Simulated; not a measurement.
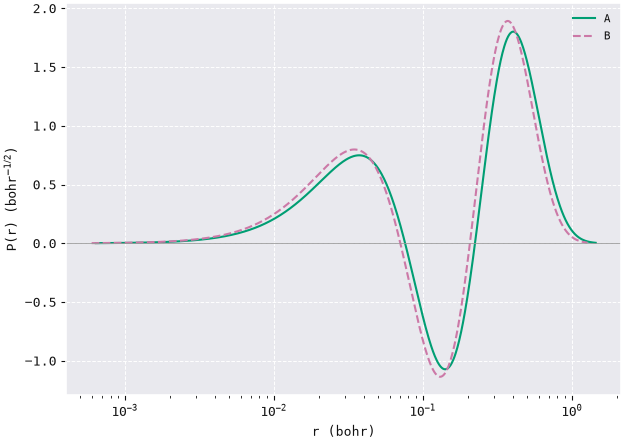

Two nuclei with the same 54 electrons, [Kr] 4d10 4f8 (4f5/2: 6, 4f7/2: 2), were computed: Au²⁵⁺; Po³⁰⁺. All numbers are computed, not measured: Dirac Kohn-Sham, LDA (Slater exchange, Perdew-Wang correlation), spin-unpolarised, spherical densities, point nucleus (the in-house radial solver).

The plot shows P(r) = r R(r) of the 4p3/2 orbital in both runs (large components where relativistic).

### Assign A and B.

A is Au²⁵⁺ (⟨r⟩ = 0.427 bohr, eigenvalue −1227 eV); B is Po³⁰⁺ (⟨r⟩ = 0.388 bohr, eigenvalue −1594 eV). The larger nuclear charge pulls the orbital in.

Time and hardware: two timed runs behind this took 0.12 s of wall time each, on one thread (processor not recorded).
